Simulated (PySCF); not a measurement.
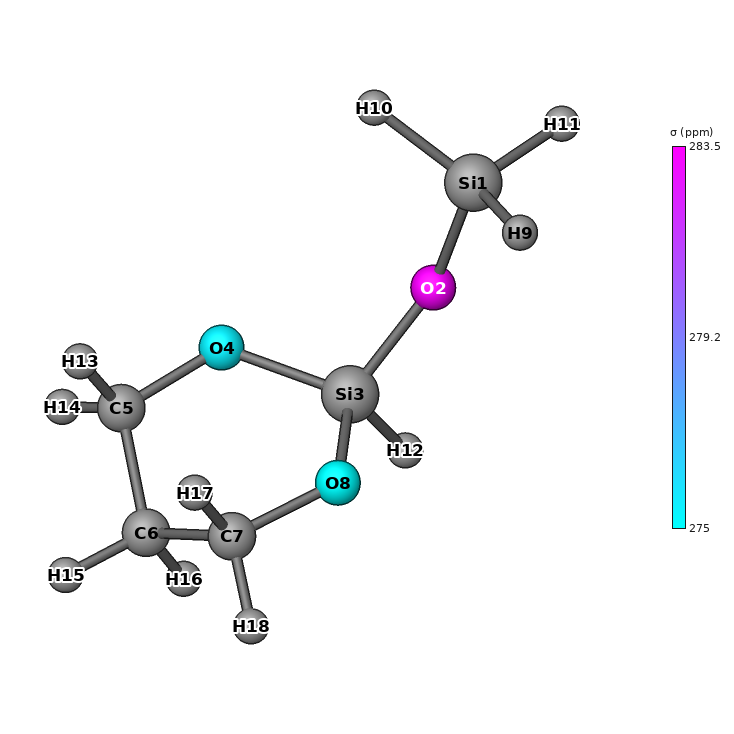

Atoms are coloured by their isotropic NMR shieldings (O only, the others grey). Computed geometry: GFN2-xTB optimisation. No frequency run is at hand to confirm it as a minimum. Level of theory: GIAO PBE0/pcSseg-1 NMR shielding, non-relativistic, gas phase (PySCF 2.14.0).

Give the isotropic NMR shieldings of the O atoms atom by atom.

```tsv
atom	σ (ppm)
O2	283.3
O4	275.4
O8	275.0
```

The geometry is semi-empirical. Around Si such bond lengths and angles can be off by a tenth of an ångström or more and by several degrees, and values that hang on the shape move with them.

Run time: the PBE0/pcSseg-1 NMR shielding run behind this (18 atoms in its input) took 69 s on one thread of Arm Neoverse N1, with a peak memory of 0.9 GiB. The host was shared with other jobs, which can slow a run.
